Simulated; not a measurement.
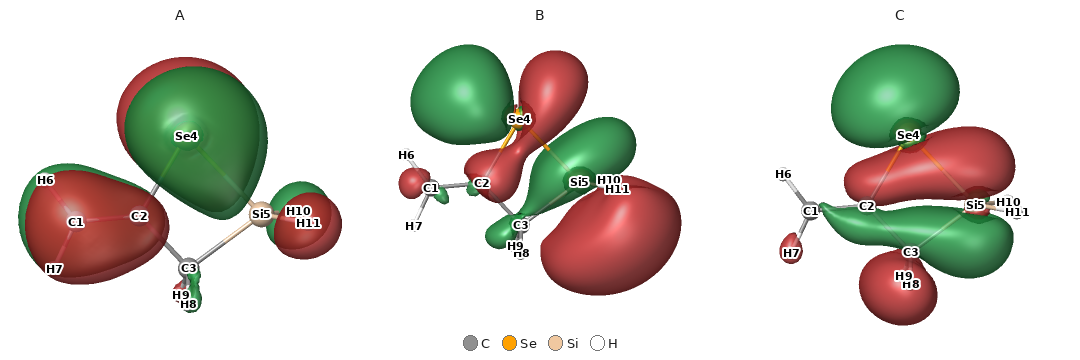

Figure. C3H6SeSi. Three frontier orbitals at ±0.06 Å⁻³ᐟ² (green and red are the two phases), in no order.

Geometry: r2SCAN-D4/def2-SVP.

Level of theory: isolated molecule in a Gaussian basis; Kohn-Sham density functional theory, functional PBE0.

```xyz
11

C    -1.1839   -1.4597   -0.3410
C    -0.8586   -0.5124    0.5442
C    -0.7921    0.9939    0.3317
Se   -0.3685   -0.8314    2.4022
Si   -0.2594    1.4436    2.0972
H    -1.2002   -2.5215   -0.0817
H    -1.4456   -1.1779   -1.3670
H    -0.0620    1.2674   -0.4496
H    -1.7691    1.4098    0.0301
H    -1.2298    2.2477    2.8972
H     1.0970    2.0486    2.2463
```

Which picture is the HOMO−1, the HOMO and the LUMO?

C is the HOMO−1 (−8.26 eV). By Hirshfeld shares it lies mainly on Se4 (about 50 %), C3 (about 15 %), Si5 (about 15 %) and C2 (about 5 %). A is the HOMO (−6.30 eV). By Hirshfeld shares it lies mainly on Se4 (about 55 %), C1 (about 20 %) and C2 (about 10 %). B is the LUMO (−0.62 eV). Its weight (Hirshfeld) is mainly on Se4 (about 40 %) and Si5 (about 35 %).

What is the HOMO–LUMO gap?

5.68 eV between the orbital energies.

Timing: the run behind this (11 atoms in its input) took 13 s of wall time on 2 threads of Intel Xeon at 2.7 GHz. Launch command: `dft run input.yaml --threads 2 --pin off --max-ram 4350MiB --events-out events.jsonl --progress --plain --runs-dir runs`. The host was shared, and the program was a development build.
